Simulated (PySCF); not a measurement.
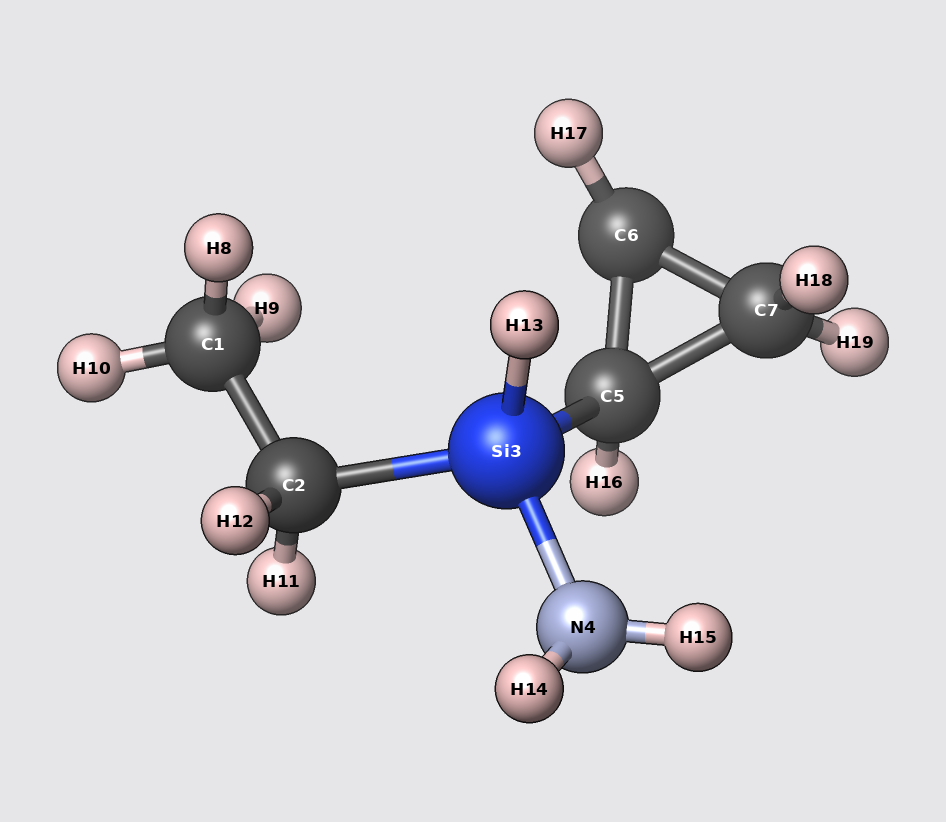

Charge 0, doublet. Computed geometry: GFN2-xTB optimisation. No frequency run is at hand to confirm it as a minimum. Level of theory: UKS B3LYP, pcH-1 on C H N Si, non-relativistic (PySCF 2.14.0). Fermi-contact and spin-dipolar terms alone, no spin-orbit part.

Which nucleus has the largest dipolar (anisotropic) hyperfine coupling?

Answer. 13C at C6: principal values −75.2, −70.5, 145.7 MHz.

List the isotropic and dipolar parts for the nuclei with the largest dipolar parts, one of each equivalent set.

```
atom  isotope  a_iso (MHz)   dipolar part (MHz)
  C6      13C        289.3  −75.2, −70.5, 145.7
 H17       1H         −1.0    −33.3, −3.7, 37.0
 H16       1H        100.8     −6.2, −4.6, 10.8
 H19       1H         70.6     −5.9, −4.1, 10.0
 Si3     29Si        −47.6       −9.4, 4.5, 4.9
  C5      13C        −22.1      −5.9, −1.4, 7.4
 H18       1H         42.9      −4.8, −2.2, 7.0
  C7      13C        −16.2      −3.9, −0.2, 4.1
```

The geometry is semi-empirical. Around Si such bond lengths and angles can be off by a tenth of an ångström or more and by several degrees, and values that hang on the shape move with them.

Timing: the PySCF run behind this (19 atoms in its input) took 1.8 min on one thread of Intel Xeon Platinum 8259CL, with a peak memory of 1.1 GiB. The host was shared with other jobs.
